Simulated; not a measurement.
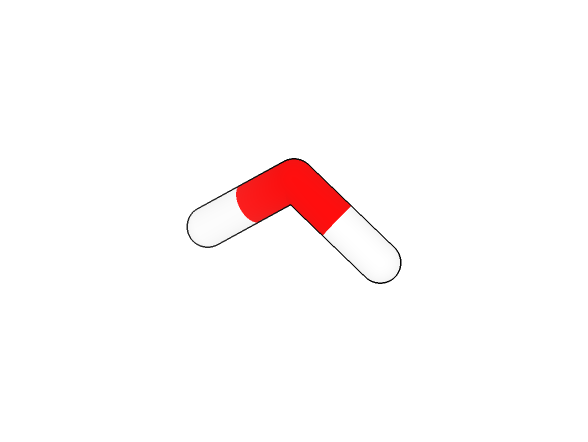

Stick drawing of a structure. Colours: oxygen red, hydrogen white.

Give the formula.

H2O, 3 atoms: 2 hydrogen and 1 oxygen.

Count the bonded pairs by element.

2 O–H. Sticks follow a distance rule.

Which point group does it belong to?

C2v.

More results for the same structure follow; atom numbers are the same in all pictures, views and colours differ. The computed structure is the end point of a PBE0-D4/def2-TZVP optimisation.

## Shape

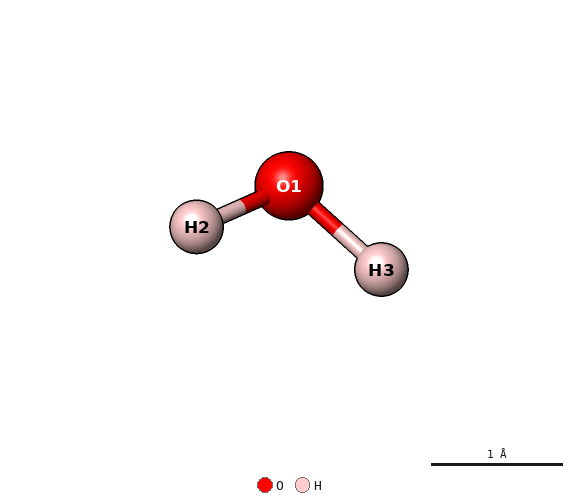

What are the angles H2–O1–H3?

```
   angle  degrees
H2–O1–H3    105.1
```

## Electronic properties

Properties computed with RKS PBE0-D4/def2-TZVPP.

What is the LUMO energy (Kohn–Sham orbital)?

0.85 eV.

Give the HOMO energy (Kohn–Sham orbital) at this level.

−8.90 eV.

## Vibrations

Harmonic vibrations computed with RKS PBE0-D4/def2-TZVP at a stationary point of the same level.

List the wavenumbers.

3 modes: 1623, 3852, 3960 cm⁻¹.

## Dipole moment

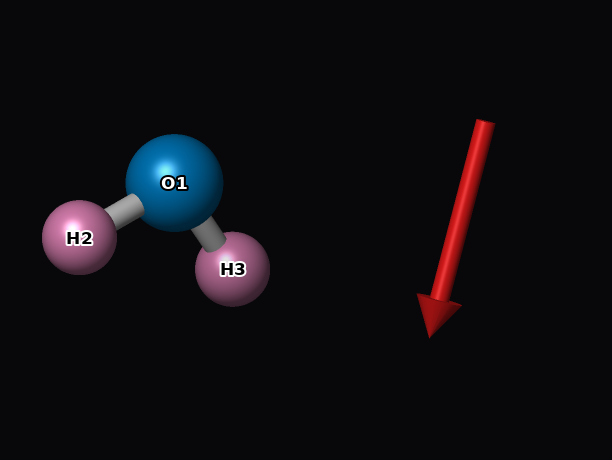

The arrow beside the molecule shows the direction of the dipole moment, from the negative to the positive end (its length means nothing). Level of theory: RKS PBE0-D4/def2-TZVP.

How large is the dipole moment?

2.07 D; it points from the side of O1 to the side of H2, H3 (the outermost atoms at the two ends).

Wall-clock times with 3 atoms in the input: PBE0-D4/def2-TZVPP, 0.15 s; PBE0-D4/def2-TZVP relaxation, 0.55 s; PBE0-D4/def2-TZVP vibrational analysis, 0.95 s. They ran on 4 threads of Arm Neoverse V2. Launch command: `dft run in.yaml --threads 4 --pin off --events-out ev --progress --plain --max-ram 9574MiB`. Each time covers all that its run computed. The hosts were shared, and the program was a development build.
